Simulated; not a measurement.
## Run report: BaS, single-point calculation

The run: single-point calculation of BaS (2 atoms in the cell). Method and program: DFT, PBE, plane waves, PAW, no spin polarisation.

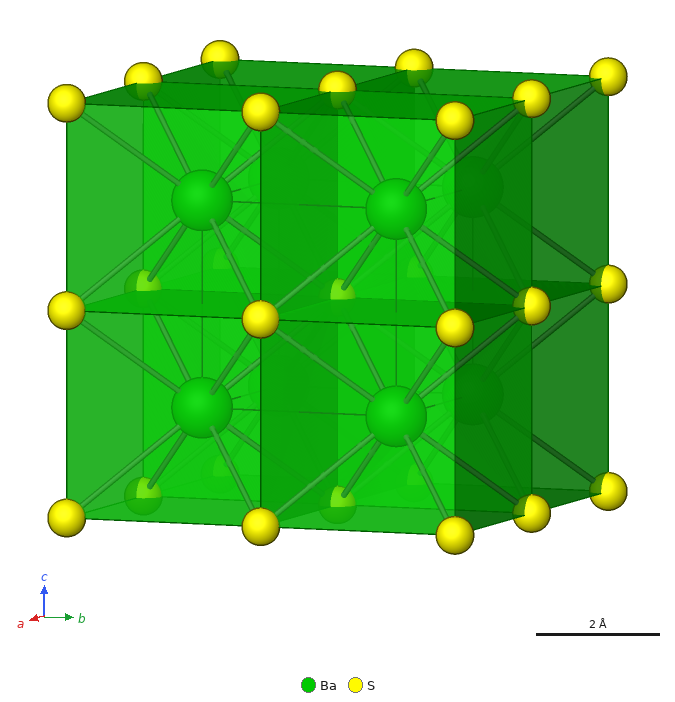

Fig. 1: The structure (polyhedral view of the cell of the calculation, seen slightly off an axis; polyhedra are completed across the faces of the cell). An atom can appear more than once, as a periodic image.

## Input
```yaml
crystal:
  lattice:
    - [3.4099728895, 0.0, 0.0]
    - [0.0, 3.4099728895, 0.0]
    - [0.0, 0.0, 3.4099728895]
  atoms:
    - { symbol: Ba, position: [0.0, 0.0, 0.0] }
    - { symbol: S, position: [0.5, 0.5, 0.5] }
kpoints:
  mp_grid: { grid: [10, 10, 10] }
scf:
  occupations: { method: fermi_dirac, width: 0.05 }
  n_extra_bands: 2
  lower_state_search: full
hamiltonian:
  xc: pbe
  pseudopotentials: { kind: paw }
output:
  forces: true
  stress: true
  eigenvalues: true
  populations: true
  write_density: true
  write_potential: true
  elf: true
  volumetric_format: npy
```

Launch command:
```bash
dft run input.yaml --threads 1 --pin off --max-ram 2048MiB --backend cpu --events-out ev --progress --plain --runs-dir out
```

## Log
```
scf.n_extra_bands = 2 over 8 filled bands (N_el = 16.0): the run solves 10 bands
the run goes by scf.lower_state_search full: where its kind and settings allow, a search for a lower-energy state can add stability tests and further SCF calculations, which can take many times as long as the SCF (see the manual's entry of the key); standard usually adds fewer, off none
Engine: dft, x86_64-unknown-linux-gnu
Pseudopotentials: kind: paw
Pseudopotential: Ba, paw, valence charge 10, recommended cutoff 420 eV (normal), Ba.paw
Pseudopotential: S, paw, valence charge 6, recommended cutoff 420 eV (normal), S.paw
Functional definition: PBE
  parameter kappa = 0.804
  parameter beta = 0.06672455060314922
  exchange = pbe_x(kappa = kappa, mu = beta*pi^2/3)
  correlation = pbe_c(beta = beta)
Crystal: 2 atoms, lattice volume = 39.651 Å³
Basis set: ecut = 420 eV, 751 PW (Γ), exchange–correlation on 48×48×48 points (8 copies of the dense FFT grid, shifted against one another)
Bands: 10, of which v1, the nominal top of the filled ones, is band 8 counted from 1 (7 counted from 0)
Symmetry: 48 space group operations
Space group: Pm-3m (ITA 221), of the structure as read, at distance tolerance 3.4e-5 Å
k-points: 56 of 1000
Non-local potential: Ba, projectors of the file, l = 0: 3, l = 1: 2, l = 2: 2, l = 3: 2
Non-local potential: S, projectors of the file, l = 0: 2, l = 1: 2, l = 2: 2
PAW form: soft (Blöchl's): semilocal exchange-correlation on the pseudo side does not see the compensation charge
PAW one-centre angular grid: Ba, 194 points (default); XC on 64 Gauss nodes
PAW one-centre angular grid: S, 110 points (default); XC on 64 Gauss nodes
Initial density: superposition of atomic densities (neutral atoms: chi_scale 0, normalization atom), corrected by the library's trained network
Initial wavefunctions: pseudopotential atomic-orbital guess
Functional: x = pbe(κ = 0.804, μ = 0.2195149727645171), c = pbe(β = 0.06672455060314922)
SCF iter   1: F=—  HF=-6854.097447 eV  |F-HF|=—  |Δ(HF+E_count)|=         —  Δρ=3.43e-3  dr2=7.62e-3  ethr=1.77e-3  ⟨swp⟩=7.2  Hψ=4519  notcnv=0
preconditioner: auto → none  [insulator: Δε(μ)=0.457 eV  Ē_g=11.739 eV  σ=0.050 eV  W_gap=0.98  n_scr=6 (ndim 8)  ℏωp=22.1 eV  f_vac=0.000  D(μ)=0.00/eV (n_scr^D=0)  ε∞_Penn≈4.5]
SCF iter   2: F=—  HF=-6854.095406 eV  |F-HF|=—  |Δ(HF+E_count)|=   2.04e-3  Δρ=1.73e-3  dr2=1.00e-3  ethr=4.76e-5  ⟨swp⟩=2.2  Hψ=1383  notcnv=0
SCF iter   3: F=—  HF=-6854.095429 eV  |F-HF|=—  |Δ(HF+E_count)|=   2.37e-5  Δρ=7.96e-4  dr2=1.55e-4  ethr=6.27e-6  ⟨swp⟩=2.0  Hψ=786  notcnv=0
SCF iter   4: F=—  HF=-6854.095576 eV  |F-HF|=—  |Δ(HF+E_count)|=   1.47e-4  Δρ=9.89e-5  dr2=2.72e-6  ethr=9.68e-7  ⟨swp⟩=2.0  Hψ=981  notcnv=0
SCF iter   5: F=—  HF=-6854.095692 eV  |F-HF|=—  |Δ(HF+E_count)|=   1.16e-4  Δρ=8.42e-6  dr2=2.61e-8  ethr=6.25e-10  ⟨swp⟩=7.6  Hψ=4487  notcnv=0
SCF iter   6: F=-6854.095692 eV  HF=-6854.095692 eV  |F-HF|=1.75e-9  |Δ(HF+E_count)|=  7.67e-10  Δρ=2.57e-6  dr2=3.47e-9  ethr=1.63e-10  ⟨swp⟩=5.0  Hψ=3524  notcnv=0
SCF 1 converged in 6 iterations: F = -6854.095692 eV  dr2 = 3.47e-9
  greatest PAW one-centre occupation: 0.956 electrons in one spin orbital (limit 2), on the Ba atom at site 0 (counted from 0), in its partial waves of l = 0
Symmetry: 1 space group operations
k-points: 504 of 1000 (time reversal used)
Initial density: read from a saved state, or passed on in memory by an earlier SCF of this step, an earlier step, the calling program or the single point that the run made first
iter 1 solved again at ethr=2.16e-7 eV; its pass at ethr=3.10e-3 eV (dr2=3.45e-5 eV) is discarded
SCF iter   1: F=—  HF=-6854.095692 eV  |F-HF|=—  |Δ(HF+E_count)|=         —  Δρ=2.09e-6  dr2=1.78e-9  ethr=2.16e-7  ⟨swp⟩=3.1  Hψ=55938  notcnv=0
eigensolver tolerance schedule: the retry pair's looser diagonalisation over-reported the residual by 19384.49 of it (diagonalisation noise at an unbounded share of the residual, at the tolerance the schedule requests for it); recorded, not acted on — ethr = c·dr2/N_el stays at c = 1.0e-1
preconditioner: auto → none  [insulator: Δε(μ)=0.395 eV  Ē_g=11.721 eV  σ=0.050 eV  W_gap=0.96  n_scr=6 (ndim 8)  ℏωp=22.1 eV  f_vac=0.000  D(μ)=0.00/eV (n_scr^D=0)  ε∞_Penn≈4.5]
SCF iter   2: F=-6854.095692 eV  HF=-6854.095692 eV  |F-HF|=6.73e-11  |Δ(HF+E_count)|=   6.43e-9  Δρ=1.03e-6  dr2=2.92e-10  ethr=1.11e-11  ⟨swp⟩=3.9  Hψ=17307  notcnv=0
SCF 2 converged in 2 iterations: F = -6854.095692 eV  dr2 = 2.92e-10
an SCF from the run's close, with 47 of the crystal's symmetry operations given up (504 k-points in place of 56), reached no lower state that the run goes on to. This is no proof of a minimum
SCF converged after 6 iterations
Free energy (F): -6854.095692 eV
Harris-Foulkes:  -6854.095692 eV  (|F-HF|=1.75e-9)
Internal energy: -6854.095623 eV  (E = F + TS)
E sigma→0 (E₀):  -6854.095658 eV
Entropy (-TS):   -0.000068 eV (-0.034 meV/atom)
Fermi energy:    13.332515 eV
--- Per-component energies (eV) ---
  E_band       = 50.520064
  E_kinetic    = 290.377427
  E_local      = -175.853199  (includes V_loc(G=0)·N_el)
  E_nonlocal   = 86.964335
  E_hartree    = 61.465562
  E_xc         = -272.130318
  E_vxc        = -232.467584  (∫ρ·V_xc dr)
  E_paw        = -5827.002564  (= ΣΔE_a)
  E_vpaw       = -41.432354  (= ΣTr[D̂ρ^β])
  E_aug_tail   = -0.000000  (compensation charges beyond the density's cutoff)
  E_ewald      = -1017.916865
  E_smearing   = -0.000068  (= −TS)
  E_closure    = 0.000000  (closes the sum)
  Σ components = -6854.095692   (vs F -6854.095692, Δ=0.00e0)
--- Forces (eV/Å), atoms counted from 1 ---
  atom   1  Ba    -0.00000000    -0.00000000     0.00000000
  atom   2  S      0.00000000     0.00000000    -0.00000000
  max |Σ_I F_I| component: 2.14e-30 eV/Å
--- Stress (GPa, compression-positive) ---
       34.670281       0.000000       0.000000
       -0.000000      34.670281       0.000000
        0.000000       0.000000      34.670281
  P = ⅓ Tr σ = 34.6703 GPa (346.703 kbar)
--- Band table (eV; the first three rows and the last of 56) ---
  k-point 0: bands = ["-13.7687", "1.0262", "1.9246", "1.9246", "1.9246", "13.1274", "13.1274", "13.1274", "13.5227", "13.5227"]
  k-point 1: bands = ["-13.7359", "0.4737", "1.9624", "1.9624", "2.3582", "12.4566", "12.9843", "12.9843", "13.6236", "14.2450"]
  k-point 2: bands = ["-13.6477", "-0.3937", "2.0641", "2.0641", "2.9614", "11.3888", "12.6113", "12.6113", "13.9199", "15.6472"]
  k-point 55: bands = ["-12.7924", "0.5020", "0.5020", "0.5020", "2.2180", "8.4884", "8.4884", "8.4884", "22.0527", "22.0527"]
--- Löwdin populations: 2 sites ---
  site symbol       q [e]
     0     Ba      8.2951
     1      S      7.2752
  spilling = 0.026859 (of n_electrons = 16.000000)
```

## File populations.tsv
```
# site	symbol	l	j	q
# orbitals = lowdin
# n_electrons = 16.000000
# spilling = 0.026859
0	Ba	0_5S	-	1.892265
0	Ba	0_6S	-	0.464253
0	Ba	1_5P	-	5.938587
1	S	0_3S	-	1.817049
1	S	1_3P	-	5.458109
```

## File rho_z.tsv
```
# z_ang	rho[e/angstrom^3]
# format = dft-planar-average/11
# lattice	3.409972890	0.000000000	0.000000000
# lattice	0.000000000	3.409972890	0.000000000
# lattice	0.000000000	0.000000000	3.409972890
# sites	2
# site	56	0.000000000	0.000000000	0.000000000
# site	16	1.704986445	1.704986445	1.704986445
0.000000	4.527768e-1
0.142082	4.541512e-1
0.284164	4.560278e-1
0.426247	4.514353e-1
0.568329	4.329231e-1
0.710411	4.024122e-1
0.852493	3.738784e-1
0.994575	3.614674e-1
1.136658	3.661105e-1
1.278740	3.760033e-1
1.420822	3.794057e-1
1.562904	3.756625e-1
1.704986	3.727962e-1
1.847069	3.756625e-1
1.989151	3.794057e-1
2.131233	3.760033e-1
2.273315	3.661105e-1
2.415397	3.614674e-1
2.557480	3.738784e-1
2.699562	4.024122e-1
2.841644	4.329231e-1
2.983726	4.514353e-1
3.125808	4.560278e-1
3.267891	4.541512e-1
```

## File v_z.tsv
```
# z_ang	v_es[eV]	v_tot[eV]
# format = dft-planar-average/11
# xc	pbe
# density_cutoff_ev	1680
# datasets	Ba=:simpson_from_first_knot:soft	S=:simpson_from_first_knot:soft
# lattice	3.409972890	0.000000000	0.000000000
# lattice	0.000000000	3.409972890	0.000000000
# lattice	0.000000000	0.000000000	3.409972890
# sites	2
# site	56	0.000000000	0.000000000	0.000000000
# site	16	1.704986445	1.704986445	1.704986445
0.000000	1.570426e0	-1.052546e1
0.142082	1.842479e0	-1.015862e1
0.284164	2.627893e0	-9.207754e0
0.426247	3.846190e0	-7.814160e0
0.568329	5.366441e0	-6.061964e0
0.710411	6.997256e0	-4.230046e0
0.852493	8.381265e0	-2.688260e0
0.994575	9.026115e0	-1.949251e0
1.136658	8.824828e0	-2.060993e0
1.278740	8.245979e0	-2.670314e0
1.420822	7.826530e0	-3.240904e0
1.562904	7.663151e0	-3.612812e0
1.704986	7.625712e0	-3.817475e0
1.847069	7.663151e0	-3.612812e0
1.989151	7.826530e0	-3.240904e0
2.131233	8.245979e0	-2.670314e0
2.273315	8.824828e0	-2.060993e0
2.415397	9.026115e0	-1.949251e0
2.557480	8.381265e0	-2.688260e0
2.699562	6.997256e0	-4.230046e0
2.841644	5.366441e0	-6.061964e0
2.983726	3.846190e0	-7.814160e0
3.125808	2.627893e0	-9.207754e0
3.267891	1.842479e0	-1.015862e1
```

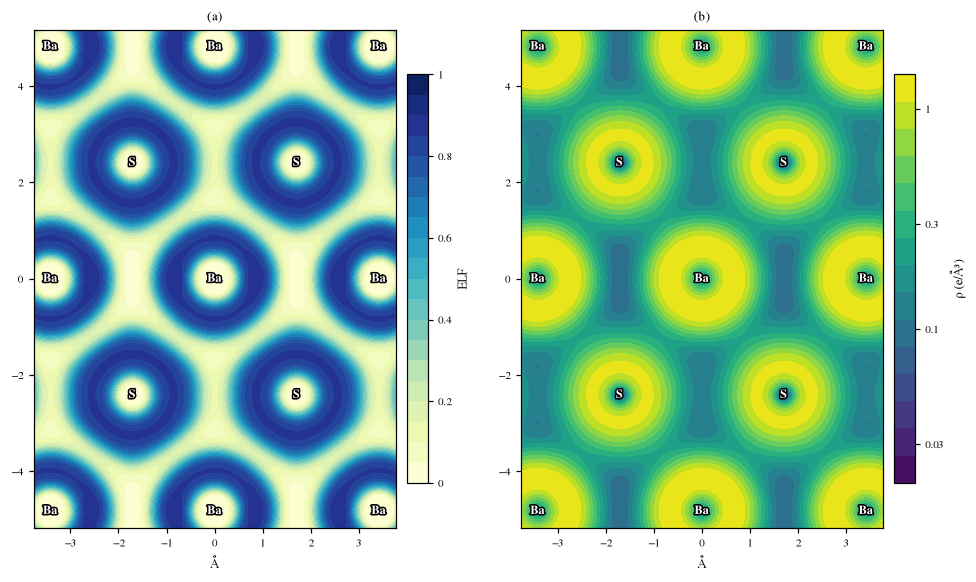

Fig. 2: (a) ELF; (b) valence pseudo-density on the (011) plane of the conventional cell. The section cuts through Ba and S sites. Ba–S (2.95 Å): ρ is about 0.25 e/Å³ halfway; the ELF peaks at about 0.85 in the valence shell of S, 0.8 Å from its nucleus, and drops to about 0.20 between the two atoms. Away from the nuclei the density in this plane falls to 0.09 e/Å³ at its lowest. The strong features right at Ba lie inside the PAW spheres (semicore, d or f shells) and say nothing about bonding. In a PAW calculation such maps are meaningful between the atoms, not at the nuclei.

## Summary

- outcome: converged
- space group (tolerance 0.01 Å): Pm-3m (221)
- electrons treated: 16
- free energy: −6854.0957 eV
- Fermi energy: 13.333 eV
- pressure: 34.67 GPa
- largest force (length of the vector): under 0.001 eV/Å
- hardware: 1 thread of Intel Xeon (Granite Rapids), 32 GiB of memory available, shared host
- wall time: 29 s
- peak memory: 0.66 GiB

## Notes

Settings chosen away from the usual ones: scf.n_extra_bands = 2, scf.lower_state_search = "full". The cell is under a pressure of 35 GPa at this level, so it is not at its equilibrium volume.
